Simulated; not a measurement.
# CuF: one change and its effect

System: CuF, SMILES [F][Cu].
Method of run A: RKS PBE-D4/def2-SVP.

The geometry comes from this level: PBE0-D4/def2-TZVPP. Text and figures count atoms from 1; the logs count them from 0 in places.

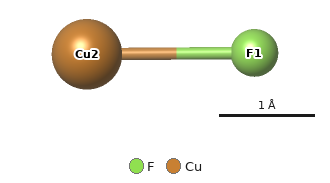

**Figure 1.** The structure (ball-and-stick view, seen at a tilt; atoms are numbered from 1 in the order of the input). Sticks mark near contacts.

Input file, run A:
```yaml
crystal:
  periodic: [false, false, false]
  atoms:
    - { symbol: F, position_ang: [0.0, 0.0, -0.02463088] }
    - { symbol: Cu, position_ang: [0.0, 0.0, 1.73892088] }
basis:
  gaussian: { orbitals: def2-SVP }
hamiltonian:
  xc: pbe
  dispersion: d4
```

Command:
```bash
dft run input.yaml --threads 2 --pin off --max-ram 5120MiB --backend cpu --events-out ev --progress --plain --runs-dir out
```

Hardware: 2 threads of Intel Xeon @ 2.50GHz (Skylake/Cascade Lake), 189 GiB of memory available, shared host.

Output (run A):
```
Engine: dft, x86_64-unknown-linux-gnu
Functional definition: PBE
  parameter kappa = 0.804
  parameter beta = 0.06672455060314922
  exchange = pbe_x(kappa = kappa, mu = beta*pi^2/3)
  correlation = pbe_c(beta = beta)
532 factors; their error is unknown
mean field evaluation 1: about -47333.7941 eV, gradient 5.7e1 eV
mean field evaluation 2: about -47235.0401 eV, gradient 2.4e2 eV
mean field evaluation 4: about -47337.3031 eV, gradient 3.5e1 eV
mean field evaluation 8: about -47339.1612 eV, gradient 2.9e-2 eV
mean field evaluation 16: about -47339.1277 eV, gradient 3.7e-5 eV
mean field -47339.12772305 eV, -1739.6808562089 hartree, gradient 3.7e-5 eV, S^2 0.000000; 0 other end points of the search recorded, 0 dependent functions left out
reference -47339.12778127 eV, -1739.6808583484 hartree; 19, 19 occupied and 26, 26 virtual orbitals, 532 factors
Total energy: -47339.14169041 eV, -1739.6813694999 hartree
```

The input of run B differs as follows (lines with − go, lines with + come):
```diff
-  xc: pbe
+  xc: pbe0
```

Predict how the results change.

The total energies belong to different methods, so their difference says nothing on which is more stable or more accurate. The functional changes from PBE to PBE0.

Output (run B):
```
Engine: dft, x86_64-unknown-linux-gnu
Functional definition: PBE0
  parameter a = 0.25
  parameter kappa = 0.804
  parameter beta = 0.06672455060314922
  exchange = (1 - a)*pbe_x(kappa = kappa, mu = beta*pi^2/3) + a*exact_x
  correlation = pbe_c(beta = beta)
478 factors; integrals over basis functions are off by at most 5.9e-4 eV
mean field evaluation 1: about -47334.0842 eV, gradient 5.7e1 eV
mean field evaluation 2: about -47296.8844 eV, gradient 1.7e2 eV
mean field evaluation 4: about -47339.0265 eV, gradient 9.8e0 eV
mean field evaluation 8: about -47339.2292 eV, gradient 1.2e-1 eV
mean field evaluation 16: about -47339.2293 eV, gradient 2.3e-5 eV
mean field -47339.22925590 eV, -1739.6845874721 hartree, gradient 2.3e-5 eV, S^2 0.000000; 0 other end points of the search recorded, 0 dependent functions left out
reference -47339.22930742 eV, -1739.6845893655 hartree; 19, 19 occupied and 26, 26 virtual orbitals, 478 factors
Total energy: -47339.24073062 eV, -1739.6850091603 hartree
```

The two runs side by side:

| quantity | run A | run B |
| --- | --- | --- |
| outcome | converged | converged |
| total energy (hartree) | −1739.681369 | −1739.685009 |
| basis functions | 45 | 45 |
| wall time (shared host) | 1.1 s | 1.7 s |
